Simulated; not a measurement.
# CH4GaO radical: two torsions

Aim: map the energy of CH4GaO, SMILES [CH3][Ga][OH], spin multiplicity 2 over two coordinates, and find its wells, ridges and stiffness.

Program: an electronic-structure code. Level of theory: UKS r2SCAN0-D4/def2-TZVP. These are calculated values, not measurements.

## 1. Where the work starts

SMILES `[CH3][Ga][OH]`, 7 atoms, charge 0, spin multiplicity 2.

Atoms are counted from 1 here; the program's logs count them from 0.

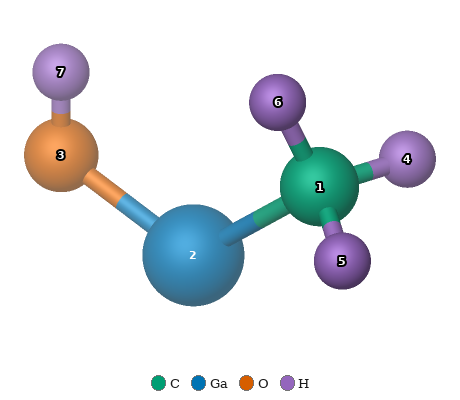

The starting geometry (carbon teal, gallium blue, oxygen orange, hydrogen purple); atoms are numbered from 1 in the order of the file.

As a file:

```xyz
7

C    -0.8695    0.5041   -0.2631
Ga    0.8900   -0.3030   -0.8888
O     1.9814   -1.1098    0.3317
H    -1.6878   -0.1851   -0.5555
H    -1.0281    1.4861   -0.7495
H    -0.8442    0.6184    0.8399
H     1.6194   -1.0787    1.2396
```

This geometry comes from a loose relaxation at PBE in a small basis, which is not shown.

## 2. The minimum at this level

input.yaml

```yaml
crystal:
  periodic: [false, false, false]
  atoms:
    - { symbol: C, position_ang: [-0.869511, 0.504129, -0.263106] }
    - { symbol: Ga, position_ang: [0.890023, -0.302977, -0.888791] }
    - { symbol: O, position_ang: [1.981364, -1.109817, 0.331654] }
    - { symbol: H, position_ang: [-1.687767, -0.185093, -0.555542] }
    - { symbol: H, position_ang: [-1.028094, 1.486131, -0.749458] }
    - { symbol: H, position_ang: [-0.844207, 0.618364, 0.83992] }
    - { symbol: H, position_ang: [1.619393, -1.078737, 1.239622] }
magnetization:
  spin_polarized: true
  initial_magnetization: 1
basis:
  gaussian: { orbitals: def2-TZVP }
hamiltonian:
  xc: { name: r2SCAN0 }
  dispersion: d4
output:
  forces: true
relax:
  f_tol: 0.003
  max_steps: 120
```

The run is started by

```
dft run input.yaml --threads 1 --pin off --max-ram 2560MiB --backend cpu --events-out ev --progress --plain --runs-dir out
```

Output:

```text
Warning: RAYON_NUM_THREADS=1 ignored (pool sized by the plan → 1); use --threads N
The last accepted step is kept in <dir> (removed where the run ends without a failure and the disk answers)
Engine: dft, x86_64-unknown-linux-gnu
Functional definition: r2SCAN0
  parameter a = 0.25
  parameter k0 = 0.174
  parameter k1 = 0.065
  parameter a1 = 4.9479
  exchange = (1 - a)*r2scan_x(k0 = k0, k1 = k1, a1 = a1) + a*exact_x
  correlation = r2scan_c
920 factors; their error is unknown
mean field evaluation 1: about -55514.7148 eV, gradient 5.2e1 eV
mean field evaluation 2: about -55489.4161 eV, gradient 9.1e1 eV
mean field evaluation 4: about -55524.9430 eV, gradient 6.4e0 eV
mean field evaluation 8: about -55525.1347 eV, gradient 1.4e-1 eV
mean field evaluation 16: about -55525.3226 eV, gradient 1.2e-4 eV
mean field -55525.32257476 eV, -2040.5179682071 hartree, gradient 4.6e-5 eV, S^2 0.756530; 0 other end points of the search recorded, 0 dependent functions left out
the calculation of the forces begins
reference -55525.32258523 eV, -2040.5179685917 hartree; 25, 24 occupied and 109, 110 virtual orbitals, 920 factors
relax step   1: F+E_penalty+E_count = -55525.34919240 eV  Δ(F+E_penalty+E_count) = +0.000e0 eV  max|allowed force component| = 9.556e-1 eV/Å  Δτ_max = 0.0000 Å  (35 SCF iters, accepted)
these checks for a lower state are left out or cut short: starts, cluster_reference, orbital_swaps, neighbouring_geometries, increment
920 factors; their error is unknown
mean field -55525.37132977 eV, -2040.5197599208 hartree, gradient 1.8e-5 eV, S^2 0.756015; 0 other end points of the search recorded, 0 dependent functions left out
the calculation of the forces begins
reference -55525.37134019 eV, -2040.5197603037 hartree; 25, 24 occupied and 109, 110 virtual orbitals, 920 factors
relax step   2: F+E_penalty+E_count = -55525.39806623 eV  Δ(F+E_penalty+E_count) = -4.887e-2 eV  max|allowed force component| = 3.501e-1 eV/Å  Δτ_max = 0.0459 Å  (39 SCF iters, accepted)
these checks for a lower state are left out or cut short: starts, cluster_reference, orbital_swaps, neighbouring_geometries, increment
920 factors; their error is unknown
mean field evaluation 32: about -55525.3778 eV, gradient 1.7e-5 eV
mean field -55525.37783336 eV, -2040.5199989233 hartree, gradient 1.7e-5 eV, S^2 0.755693; 0 other end points of the search recorded, 0 dependent functions left out
the calculation of the forces begins
reference -55525.37784377 eV, -2040.5199993058 hartree; 25, 24 occupied and 109, 110 virtual orbitals, 920 factors
relax step   3: F+E_penalty+E_count = -55525.40461857 eV  Δ(F+E_penalty+E_count) = -6.552e-3 eV  max|allowed force component| = 5.708e-2 eV/Å  Δτ_max = 0.0198 Å  (39 SCF iters, accepted)
[... from here on, the SCF cycles and remarks between the steps are left out ...]
relax step   4: F+E_penalty+E_count = -55525.40512561 eV  Δ(F+E_penalty+E_count) = -5.070e-4 eV  max|allowed force component| = 4.655e-2 eV/Å  Δτ_max = 0.0217 Å  (37 SCF iters, accepted)
relax step   5: F+E_penalty+E_count = -55525.40575155 eV  Δ(F+E_penalty+E_count) = -6.259e-4 eV  max|allowed force component| = 3.800e-2 eV/Å  Δτ_max = 0.0617 Å  (39 SCF iters, accepted)
relax step   6: F+E_penalty+E_count = -55525.40636569 eV  Δ(F+E_penalty+E_count) = -6.141e-4 eV  max|allowed force component| = 5.647e-2 eV/Å  Δτ_max = 0.0284 Å  (38 SCF iters, accepted)
relax step   7: F+E_penalty+E_count = -55525.40673958 eV  Δ(F+E_penalty+E_count) = -3.739e-4 eV  max|allowed force component| = 4.650e-2 eV/Å  Δτ_max = 0.0244 Å  (38 SCF iters, accepted)
relax step   8: F+E_penalty+E_count = -55525.40729534 eV  Δ(F+E_penalty+E_count) = -5.558e-4 eV  max|allowed force component| = 8.616e-2 eV/Å  Δτ_max = 0.0508 Å  (39 SCF iters, accepted)
relax step   9: F+E_penalty+E_count = -55525.40775819 eV  Δ(F+E_penalty+E_count) = -4.628e-4 eV  max|allowed force component| = 7.698e-2 eV/Å  Δτ_max = 0.0336 Å  (40 SCF iters, accepted)
relax step  10: F+E_penalty+E_count = -55525.40834794 eV  Δ(F+E_penalty+E_count) = -5.898e-4 eV  max|allowed force component| = 8.801e-2 eV/Å  Δτ_max = 0.0410 Å  (39 SCF iters, accepted)
relax step  11: F+E_penalty+E_count = -55525.40859867 eV  Δ(F+E_penalty+E_count) = -2.507e-4 eV  max|allowed force component| = 1.460e-1 eV/Å  Δτ_max = 0.0547 Å  (39 SCF iters, accepted)
relax step  12: F+E_penalty+E_count = -55525.40920056 eV  Δ(F+E_penalty+E_count) = -6.019e-4 eV  max|allowed force component| = 9.335e-2 eV/Å  Δτ_max = 0.0175 Å  (40 SCF iters, accepted)
relax step  13: F+E_penalty+E_count = -55525.40978647 eV  Δ(F+E_penalty+E_count) = -5.859e-4 eV  max|allowed force component| = 7.826e-3 eV/Å  Δτ_max = 0.0259 Å  (39 SCF iters, accepted)
relax step  14: F+E_penalty+E_count = -55525.41006310 eV  Δ(F+E_penalty+E_count) = -2.766e-4 eV  max|allowed force component| = 2.167e-2 eV/Å  Δτ_max = 0.0334 Å  (39 SCF iters, accepted)
relax step  15: F+E_penalty+E_count = -55525.40983756 eV  Δ(F+E_penalty+E_count) = +2.255e-4 eV  max|allowed force component| = 1.147e-1 eV/Å  Δτ_max = 0.0673 Å  (38 SCF iters, rejected (line search))
relax step  16: F+E_penalty+E_count = -55525.40986931 eV  Δ(F+E_penalty+E_count) = +1.938e-4 eV  max|allowed force component| = 4.156e-2 eV/Å  Δτ_max = 0.0336 Å  (38 SCF iters, rejected (line search))
relax step  17: F+E_penalty+E_count = -55525.41019583 eV  Δ(F+E_penalty+E_count) = -1.327e-4 eV  max|allowed force component| = 2.944e-3 eV/Å  Δτ_max = 0.0164 Å  (39 SCF iters, accepted)
relax step  18: F+E_penalty+E_count = -55525.41036128 eV  Δ(F+E_penalty+E_count) = -1.654e-4 eV  max|allowed force component| = 4.824e-2 eV/Å  Δτ_max = 0.0540 Å  (39 SCF iters, accepted)
relax step  19: F+E_penalty+E_count = -55525.41041875 eV  Δ(F+E_penalty+E_count) = -5.747e-5 eV  max|allowed force component| = 2.877e-2 eV/Å  Δτ_max = 0.0035 Å  (31 SCF iters, accepted)
relax step  20: F+E_penalty+E_count = -55525.41044301 eV  Δ(F+E_penalty+E_count) = -2.426e-5 eV  max|allowed force component| = 1.209e-2 eV/Å  Δτ_max = 0.0070 Å  (40 SCF iters, accepted)
relax step  21: F+E_penalty+E_count = -55525.41048086 eV  Δ(F+E_penalty+E_count) = -3.786e-5 eV  max|allowed force component| = 7.037e-3 eV/Å  Δτ_max = 0.0154 Å  (38 SCF iters, accepted)
relax step  22: F+E_penalty+E_count = -55525.41049082 eV  Δ(F+E_penalty+E_count) = -9.958e-6 eV  max|allowed force component| = 1.076e-2 eV/Å  Δτ_max = 0.0126 Å  (40 SCF iters, accepted)
relax step  23: F+E_penalty+E_count = -55525.41049508 eV  Δ(F+E_penalty+E_count) = -4.260e-6 eV  max|allowed force component| = 7.704e-3 eV/Å  Δτ_max = 0.0091 Å  (40 SCF iters, accepted)
relax step  24: F+E_penalty+E_count = -55525.41049846 eV  Δ(F+E_penalty+E_count) = -3.378e-6 eV  max|allowed force component| = 4.126e-3 eV/Å  Δτ_max = 0.0031 Å  (32 SCF iters, accepted)
these checks for a lower state are left out or cut short: starts, cluster_reference, orbital_swaps, neighbouring_geometries, increment
920 factors; their error is unknown
mean field -55525.38365161 eV, -2040.5202127400 hartree, gradient 1.4e-5 eV, S^2 0.755921; 0 other end points of the search recorded, 0 dependent functions left out
the calculation of the forces begins
reference -55525.38366202 eV, -2040.5202131226 hartree; 25, 24 occupied and 109, 110 virtual orbitals, 920 factors
relax step  25: F+E_penalty+E_count = -55525.41049902 eV  Δ(F+E_penalty+E_count) = -5.619e-7 eV  max|allowed force component| = 1.030e-3 eV/Å  Δτ_max = 0.0007 Å  (31 SCF iters, accepted)
920 factors; their error is unknown
mean field evaluation 192: about -55525.1961 eV, gradient 1.2e-1 eV
mean field -55525.38365161 eV, -2040.5202127400 hartree, gradient 1.5e-5 eV, S^2 0.755921; 1 other end points of the search recorded, 0 dependent functions left out
the calculation of the forces begins
reference -55525.38366202 eV, -2040.5202131226 hartree; 25, 24 occupied and 109, 110 virtual orbitals, 920 factors
Total energy: -55525.41050943 eV, -2040.5211997465 hartree
Atom 0 at    -0.816187     0.549479    -0.251152 Å, force     0.000493    -0.000050    -0.000480 eV/Å
Atom 1 at     1.056896     0.058207    -0.745401 Å, force     0.000207    -0.000841     0.000943 eV/Å
Atom 2 at     1.895879    -1.115385     0.318901 Å, force    -0.001030     0.000842    -0.000400 eV/Å
Atom 3 at    -1.409952    -0.362751    -0.240731 Å, force     0.000054     0.000043     0.000038 eV/Å
Atom 4 at    -1.253269     1.261805    -0.941016 Å, force    -0.000114    -0.000016     0.000142 eV/Å
Atom 5 at    -0.797728     0.973514     0.751184 Å, force    -0.000037     0.000053     0.000069 eV/Å
Atom 6 at     1.385562    -1.432869     1.062514 Å, force     0.000427    -0.000033    -0.000312 eV/Å
Dipole moment:    -0.414855     0.135623     0.073468 e Å
```

Wall time 3.1 min (1 thread of Intel Xeon 6975P-C (Granite Rapids), shared host); peak memory 0.38 GiB.

The steps of the relaxation:

```
step  energy from step 1 (eV)  largest force component (eV/Å)
   1                   0.0000                          0.9556
   2                  -0.0489                          0.3501
   3                  -0.0554                          0.0571
   4                  -0.0559                          0.0466
   5                  -0.0566                          0.0380
   6                  -0.0572                          0.0565
   7                  -0.0575                          0.0465
   8                  -0.0581                          0.0862
   9                  -0.0586                          0.0770
  10                  -0.0592                          0.0880
  11                  -0.0594                          0.1460
  12                  -0.0600                          0.0933
  13                  -0.0606                          0.0078
  14                  -0.0609                          0.0217
  15                  -0.0606                          0.1147
  16                  -0.0607                          0.0416
  17                  -0.0610                          0.0029
  18                  -0.0612                          0.0482
  19                  -0.0612                          0.0288
  20                  -0.0613                          0.0121
  21                  -0.0613                          0.0070
  22                  -0.0613                          0.0108
  23                  -0.0613                          0.0077
  24                  -0.0613                          0.0041
  25                  -0.0613                          0.0010
```

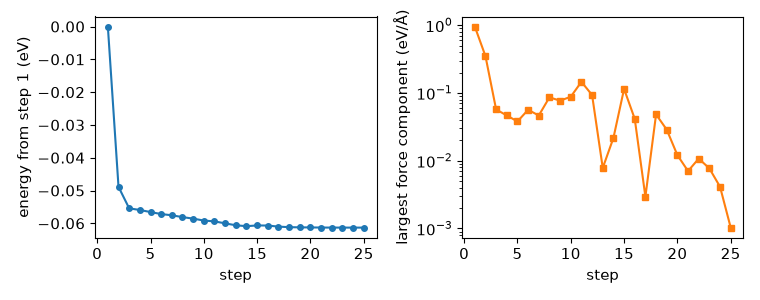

Energy and force, step by step.

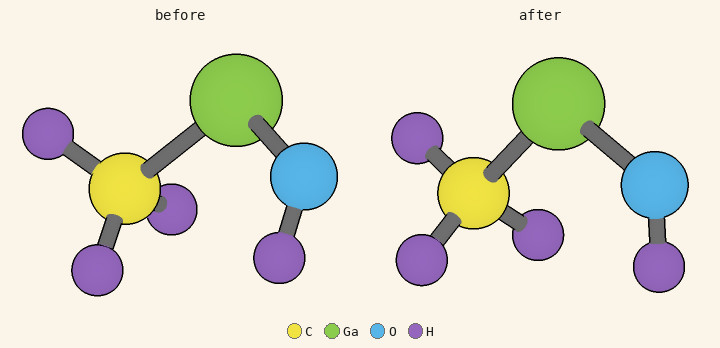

The geometry before (left) and after (right).

Close pairs (by a distance rule), those that changed most:

```
  bond  before (Å)  after (Å)  change (Å)
C1–Ga2       2.034      1.999      -0.036
Ga2–O3       1.825      1.793      -0.032
 C1–H5       1.107      1.084      -0.024
 O3–H7       0.978      0.956      -0.022
 C1–H6       1.109      1.088      -0.021
 C1–H4       1.109      1.088      -0.021
```

(Part 1 of 2 ends here.)
